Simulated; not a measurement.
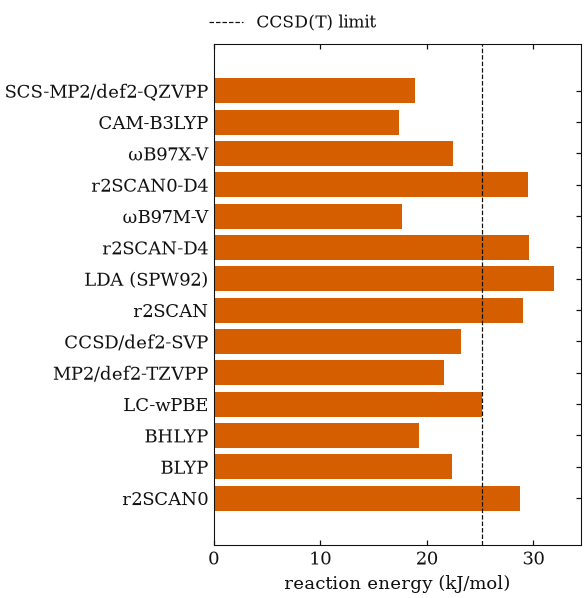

Electronic reaction energy of ZnSi₂H₆O (O[SiH2][SiH2][ZnH]) + CH₃F (CF) → CH₅FSiZn (FC[SiH2][ZnH]) + SiH₄O (O[SiH3]) (SMILES in brackets) at several levels (functionals in def2-TZVPP unless a basis is named), isolated molecules at PBE0-D4 triple-zeta geometries, minima by their frequencies, no zero-point or thermal terms. The line is frozen-core CCSD(T) at the basis limit (MP2 extrapolated from triple and quadruple zeta, plus CCSD(T) less MP2 in a smaller set). Choice of cores on heavy atoms: Zn/Cu 3s3p. No dispersion term is added to CAM-B3LYP, r2SCAN, LC-wPBE, BHLYP, BLYP and r2SCAN0. The distance of SCS-MP2/def2-QZVPP, CCSD/def2-SVP and MP2/def2-TZVPP to the limit includes basis error.

What range do the values span, the line included?

Answer. From 17.4 kJ/mol (CAM-B3LYP) to 31.9 kJ/mol (LDA (SPW92)).

What do zero-point energy and temperature add?

Answer. Zero-point change −5.7 kJ/mol; at 298.15 K and 1 bar the CCSD(T) limit plus thermal terms gives an enthalpy of reaction of 17.7 and a free energy of 17.7 kJ/mol (harmonic PBE0-D4 modes, ideal gas).

Caveats: no scalar relativity up to krypton; one conformer of each flexible molecule.
